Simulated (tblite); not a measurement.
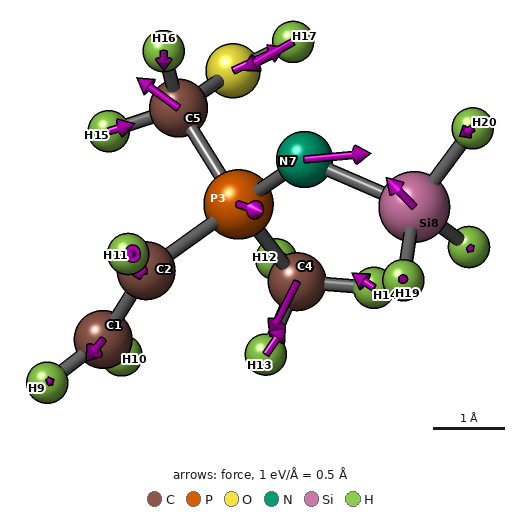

Starting geometry of C4H12NOPSi with the computed forces as purple arrows. The picture is a ball-and-stick view, seen at a tilt.

Theory: tblite 0.8.0, GFN2-xTB geometry optimisation, gas phase. 

Is this structure relaxed? If not, where do the atoms go?

Answer. It isn't relaxed: the largest force vector, on the N atom, is 2.09 eV/Å. The final displacements have little in common with the starting forces (cosine between the two patterns 0.17). The energy falls by 0.645 eV in 188 geometry steps. An H atom moves most after the best rigid fit: 1.62 Å. Largest moves by element: H 1.62 Å, O 0.82 Å, C 0.65 Å, N 0.51 Å, Si 0.25 Å, P 0.23 Å. Near-neighbour distances that change, for instance: N–Si 1.763 → 1.720 Å, C–H 1.131 → 1.089 Å, H–O 1.015 → 0.975 Å, C–P 1.816 → 1.849 Å. Bond angles that change, for instance: C–P–N 109.1° → 116.2°, P–C–H 113.4° → 106.5°, P–C–H 119.4° → 112.9°. Groups turn about C–P by about 60°, C–P by about 45°, C–P by about 45°.

Timing: the GFN2-xTB geometry optimisation behind this (20 atoms in its input) took 1.7 s of wall time on one thread of Arm Neoverse V1, with a peak memory of 0.18 GiB. The host was shared with other jobs.
